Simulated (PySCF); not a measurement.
**C₅H₈AlCl: NMR shielding calculation**

C₅H₈AlCl, computed with GIAO PBE0/pcSseg-1 NMR shielding, non-relativistic, gas phase (PySCF 2.14.0).

The geometry comes from this level: GFN2-xTB. It belongs to a series of runs on one base structure; here: CH2 inserted into a Al-C bond. Figures and captions count atoms from 1; the log counts them from 0 in places.

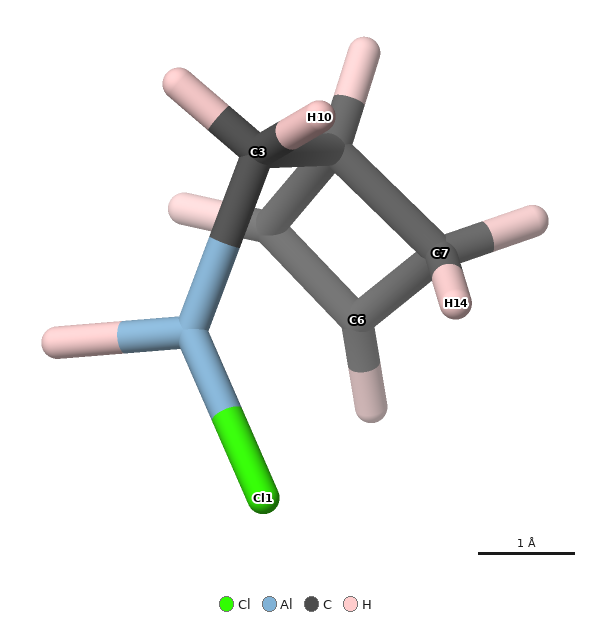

The structure (stick view, seen at a tilt; atoms are numbered from 1 in the order of the input). Sticks mark near contacts.

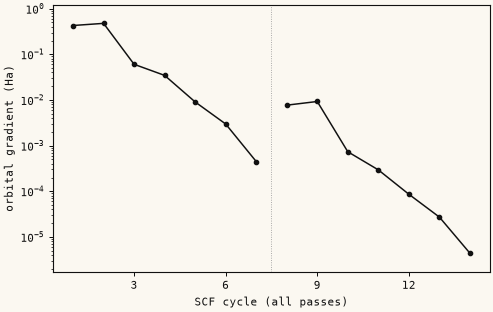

Convergence of the self-consistent field: orbital gradient against the SCF cycle. The dotted line marks the change from a coarse to the final integration grid. The first 7 cycles use a coarse grid, the final grid takes over at cycle 8, and the field converges after 14 cycles in all.

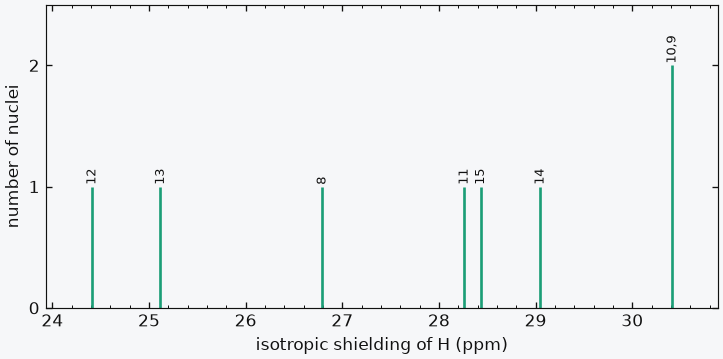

Isotropic shieldings of the hydrogen nuclei in this fixed geometry, labelled by atom number; shielding grows to the right, so chemical shift grows to the left. The least shielded is H12 (24.4 ppm), the most shielded H9 (30.4 ppm).

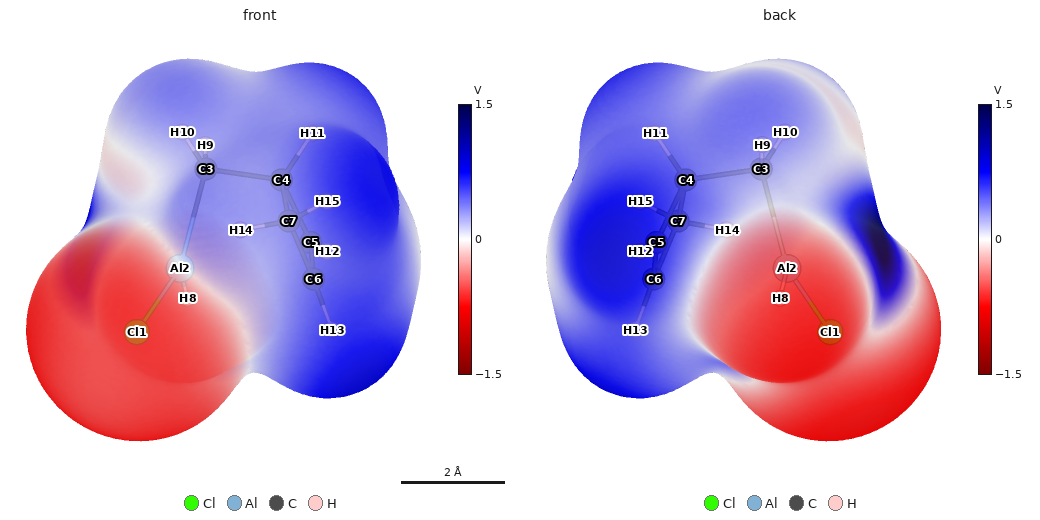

The molecular electrostatic potential painted on the density surface at 0.001 e/bohr³, seen at a tilt and from behind; red is negative and blue positive. Its dipole moment is 2.89 D.

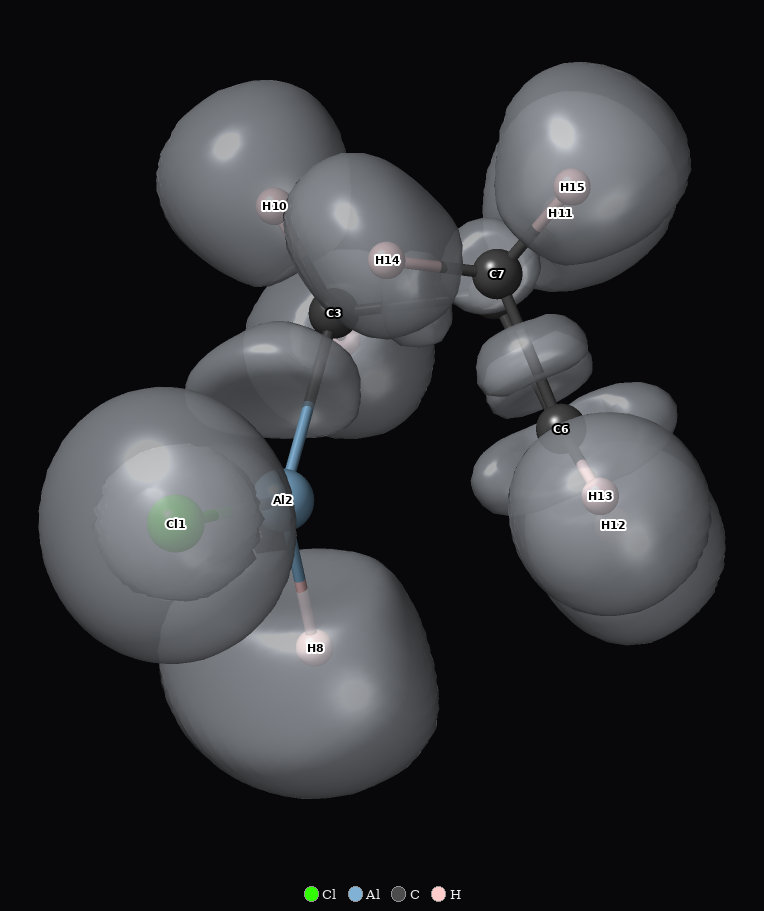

Isosurface of the electron localisation function at 0.8 (grey), seen at an oblique angle. Core shells and regions of very low density are left out. Values along some short contacts: C–C (1.34 Å): the ELF peaks at about 0.90 between the atoms (a double or triple bond).

These pictures come from the run below.

### Input file
```
{"job": {"kind": "nmr", "xc": "PBE0", "basis": "pcSseg-1"}, "charge": 0, "multiplicity": 1}
Cl     1.652690     2.641753     0.584286
Al     1.631370     0.704826    -0.024332
C      0.882579    -0.913511     0.897601
C     -0.494217    -0.908620     0.214426
C     -0.395435    -0.410082    -1.201700
C     -1.017398     0.747945    -0.931812
C     -1.289386     0.393772     0.497602
H      2.433129     0.406788    -1.309311
H      1.422249    -1.809759     0.562411
H      0.749681    -1.027191     1.979459
H     -1.054236    -1.836026     0.357981
H     -0.028093    -0.874233    -2.100903
H     -1.326136     1.588671    -1.530367
H     -0.828552     1.047127     1.245825
H     -2.342659     0.256529     0.736922
```

The first line tells a small driver script what to run in PySCF; the rest is the geometry in Å.

Command:
```bash
OMP_NUM_THREADS=1 python <driver script> task.json out
```

### Output
```
coarse grid: 13640 points
cycle   1  E = -897.3305817416  dE =  9.154e-01  |g| = 4.280e-01  |ddm| = 3.533e+00
cycle   2  E = -897.3227040638  dE =  7.878e-03  |g| = 4.768e-01  |ddm| = 8.993e-01
cycle   3  E = -897.3807795739  dE = -5.808e-02  |g| = 6.047e-02  |ddm| = 5.048e-01
cycle   4  E = -897.3814577214  dE = -6.781e-04  |g| = 3.456e-02  |ddm| = 9.272e-02
cycle   5  E = -897.3817317962  dE = -2.741e-04  |g| = 9.061e-03  |ddm| = 3.601e-02
cycle   6  E = -897.3817509153  dE = -1.912e-05  |g| = 2.976e-03  |ddm| = 1.072e-02
cycle   7  E = -897.3817529992  dE = -2.084e-06  |g| = 4.489e-04  |ddm| = 2.871e-03
final grid: 122656 points
cycle   8  E = -897.4222826311  dE = -3.683e-05  |g| = 7.697e-03  |ddm| = 4.068e-02
cycle   9  E = -897.4222752927  dE =  7.338e-06  |g| = 9.265e-03  |ddm| = 1.655e-02
cycle  10  E = -897.4222973442  dE = -2.205e-05  |g| = 7.346e-04  |ddm| = 9.368e-03
cycle  11  E = -897.4222974345  dE = -9.030e-08  |g| = 2.943e-04  |ddm| = 9.305e-04
cycle  12  E = -897.4222974549  dE = -2.040e-08  |g| = 8.618e-05  |ddm| = 3.146e-04
cycle  13  E = -897.4222974566  dE = -1.714e-09  |g| = 2.722e-05  |ddm| = 1.010e-04
cycle  14  E = -897.4222974568  dE = -1.826e-10  |g| = 4.407e-06  |ddm| = 2.624e-05
converged SCF energy = -897.4222974568

GIAO shielding tensors (ppm)
atom      isotropic    diamagn.    paramagn.     s11        s22        s33       span
  0 Cl     939.528    1148.562    -209.034    817.325    978.547   1022.713    205.388
  1 Al     363.904     793.150    -429.246    317.567    358.111    416.033     98.466
  2 C      159.214     248.992     -89.778    139.527    163.534    174.581     35.054
  3 C      139.139     249.335    -110.196    130.092    139.548    147.777     17.685
  4 C       20.715     256.526    -235.811    -86.511      0.566    148.090    234.601
  5 C       35.493     256.118    -220.625    -74.483     24.373    156.589    231.072
  6 C      142.792     251.325    -108.533    120.301    150.603    157.473     37.172
  7 H       26.791      28.386      -1.595     23.064     25.117     32.193      9.129
  8 H       30.415      30.004       0.411     26.536     28.390     36.318      9.782
  9 H       30.409      29.689       0.720     27.303     27.661     36.262      8.959
 10 H       28.261      30.998      -2.737     23.994     27.035     33.754      9.760
 11 H       24.409      33.345      -8.935     22.726     24.027     26.476      3.750
 12 H       25.118      32.454      -7.336     23.375     24.523     27.458      4.083
 13 H       29.047      30.237      -1.190     25.547     29.879     31.714      6.168
 14 H       28.430      29.882      -1.451     25.192     26.472     33.627      8.435
```

### Key numbers

- outcome: converged
- total energy: −897.422297 hartree
- HOMO: −7.46 eV
- LUMO: −0.80 eV
- dipole moment: 2.89 D
- isotropic shielding, Cl: 939.5 ppm
- isotropic shielding, Al: 363.9 ppm
- isotropic shielding, C: 20.7 to 159.2 ppm
- isotropic shielding, H: 24.4 to 30.4 ppm
- hardware: 1 CPU thread, shared host
- wall time: 59 s
- peak memory: 0.79 GiB

Hardware used: one thread of Arm Neoverse N1. The machine was shared with other jobs.
